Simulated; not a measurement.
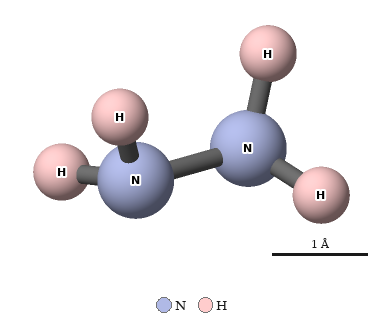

**Figure 1.** The input geometry (ball-and-stick view, seen at a tilt).

Frequency calculation of N$_{2}$H$_{4}$

System: N$_{2}$H$_{4}$, SMILES NN.
Method: MP2/6-31G*, RHF.

The geometry was optimised with MP2/6-31G*.

Log
```
Functional definition: HF
  name "HF"
  exchange = exact_x
  correlation = 0
these checks for a lower state are left out or cut short: cluster_reference
457 factors; integrals over basis functions are off by at most 3.6e-4 eV
mean field evaluation 1: about -3023.6357 eV, gradient 2.5e1 eV
mean field evaluation 2: about -3023.6347 eV, gradient 2.5e1 eV
mean field evaluation 4: about -3025.0191 eV, gradient 2.2e0 eV
mean field evaluation 8: about -3025.0333 eV, gradient 4.4e-3 eV
mean field -3025.03327011 eV, -111.1679222355 hartree, gradient 5.7e-6 eV, S^2 0.000000; 0 other end points of the search recorded, 0 dependent functions left out
2 core orbitals not correlated: weight in the atoms' cores, before any rotation towards them, 1.000 or more for the frozen orbitals, at most 0.000 for the correlated occupied ones
reference -3025.03327011 eV, -111.1679222355 hartree; 7, 7 occupied and 29, 29 virtual orbitals, 457 factors
second order -8.97872558 eV of doubles, -0.00000000 eV of singles
the calculation of the forces begins
these checks for a lower state are left out or cut short: starts, cluster_reference, orbital_swaps, neighbouring_geometries, increment
457 factors; integrals over basis functions are off by at most 3.6e-4 eV
mean field evaluation 16: about -3025.0333 eV, gradient 1.8e-2 eV
mean field -3025.03327230 eV, -111.1679223158 hartree, gradient 8.3e-6 eV, S^2 0.000000; 0 other end points of the search recorded, 0 dependent functions left out
[... from here on the field's lines of each further geometry are left out, up to the last ...]
2 core orbitals not correlated: weight in the atoms' cores, before any rotation towards them, 1.000 or more for the frozen orbitals, at most 0.000 for the correlated occupied ones
reference -3025.03432134 eV, -111.1679608675 hartree; 7, 7 occupied and 29, 29 virtual orbitals, 457 factors
second order -8.97763108 eV of doubles, -0.00000000 eV of singles
the calculation of the forces begins
these checks for a lower state are left out or cut short: starts, cluster_reference, orbital_swaps, neighbouring_geometries, increment
457 factors; integrals over basis functions are off by at most 3.6e-4 eV
mean field -3025.03212823 eV, -111.1678802719 hartree, gradient 8.2e-6 eV, S^2 0.000000; 0 other end points of the search recorded, 0 dependent functions left out
2 core orbitals not correlated: weight in the atoms' cores, before any rotation towards them, 1.000 or more for the frozen orbitals, at most 0.000 for the correlated occupied ones
reference -3025.03212823 eV, -111.1678802719 hartree; 7, 7 occupied and 29, 29 virtual orbitals, 457 factors
second order -8.97982505 eV of doubles, -0.00000000 eV of singles
the calculation of the forces begins
Total energy: -3034.01199570 eV, -111.4978843147 hartree
Atom 0 at    -0.138129    -0.711780     0.216422 Å, force    -0.000246    -0.000716    -0.000071 eV/Å
Atom 1 at     0.470098     0.586414     0.087470 Å, force     0.000205     0.000732     0.000033 eV/Å
Atom 2 at    -1.072105    -0.728401    -0.194622 Å, force     0.000092     0.000277     0.000006 eV/Å
Atom 3 at     0.435864    -1.350677    -0.326906 Å, force     0.000054    -0.000360    -0.000155 eV/Å
Atom 4 at     0.087373     1.100194    -0.706945 Å, force    -0.000099    -0.000274    -0.000013 eV/Å
Atom 5 at     0.216999     1.104149     0.924582 Å, force    -0.000006     0.000342     0.000200 eV/Å
Dipole moment:    -0.342422     0.129291    -0.313493 e Å
Vibrations: 427.64 893.63 1082.24 1168.75 1343.12 1381.97 1736.42 1749.67 3485.94 3492.06 3615.51 3619.43 cm⁻¹, zero-point energy 1.487586 eV
Checks for a lower state left out: cluster_reference
```

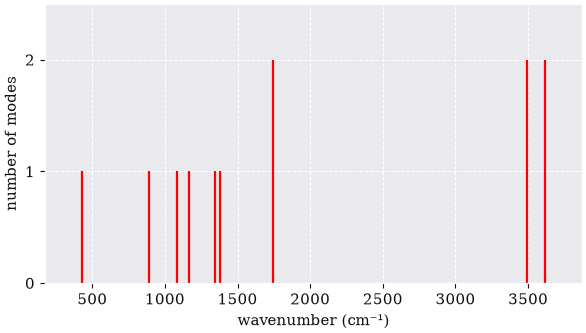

**Figure 2.** Harmonic vibrational wavenumbers from the force constants; neighbouring modes closer than 15 cm⁻¹ are counted in one stick. 12 modes from 428 to 3619 cm⁻¹, none imaginary.

This output came from the following input.

Input
```yaml
crystal:
  periodic: [false, false, false]
  atoms:
    - {symbol: N, position_ang: [-0.138129, -0.711780, 0.216422]}
    - {symbol: "N", position_ang: [0.470098, 0.586414, 0.087470]}
    - {symbol: H, position_ang: [-1.072105, -0.728401, -0.194622]}
    - {symbol: H, position_ang: [0.435864, -1.350677, -0.326906]}
    - {symbol: H, position_ang: [0.087373, 1.100194, -0.706945]}
    - {symbol: H, position_ang: [0.216999, 1.104149, 0.924582]}
basis:
  gaussian:
    orbitals: "6-31G*"
correlation:
  method: mp2
phonons:
  temperatures: {t_min: 298.15, t_max: 298.15, t_step: 1}
```

Command:
```bash
dft run in.yaml --threads 1 --pin off --max-ram 3480MiB --events-out events.jsonl --progress --plain --runs-dir runs
```

Key numbers

| quantity | value |
| --- | --- |
| outcome | converged |
| total energy | −111.497884 hartree |
| SCF energy | −111.167922 hartree |
| MP2 energy | −111.497884 hartree |
| correlation energy | −0.329962 hartree |
| basis functions | 38 |
| largest force | 0.001 eV/Å |
| SCF solution under orbital rotations | stable |
| zero-point energy | 0.054668 hartree |
| wavenumbers, lowest and highest | 428 and 3619 cm⁻¹ |
| hardware | 1 thread of Intel Xeon (Sapphire Rapids), 64 GiB of memory available, shared host |
| wall time | 4.8 s |
| peak memory | 0.098 GiB |
